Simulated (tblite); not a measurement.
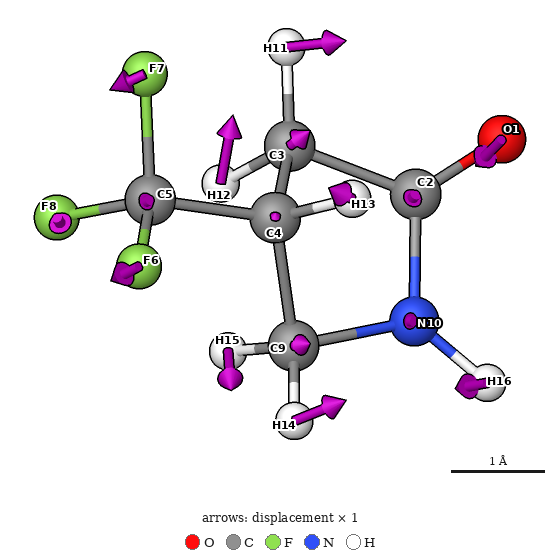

This is a relaxation of C$_{5}$H$_{6}$F$_{3}$NO. The starting structure is drawn; purple arrows show the displacements, at their true length. The two geometries are superimposed by the best rigid fit.

The picture is a ball-and-stick view, seen from a free direction.

All numbers below come from GFN2-xTB geometry optimisation, gas phase in tblite 0.8.0. 

Question: Describe the change and its energy.

Answer: Over 56 geometry steps the energy falls by 108.9 kJ/mol. The atom that moves furthest after the best rigid fit is H12 (0.79 Å). Largest moves by element: H 0.79 Å, O 0.66 Å, F 0.49 Å, C 0.34 Å, N 0.19 Å. Near-neighbour distances that change, for instance: C2–N10 1.441 → 1.352 Å, C5–F7 1.409 → 1.339 Å, O1–C2 1.245 → 1.203 Å, C5–F6 1.382 → 1.343 Å. Bond angles that change, for instance: H14–C9–H15 117.7° → 108.5°, F6–C5–F8 114.6° → 106.4°, C3–C4–C9 96.1° → 104.3°. Groups turn about C3–C4 by about 35°, C4–C9 by about 35°, C2–C3 by about 25°. The run took 0.57 s on 1 thread of Arm Neoverse N1, with other jobs on the host.
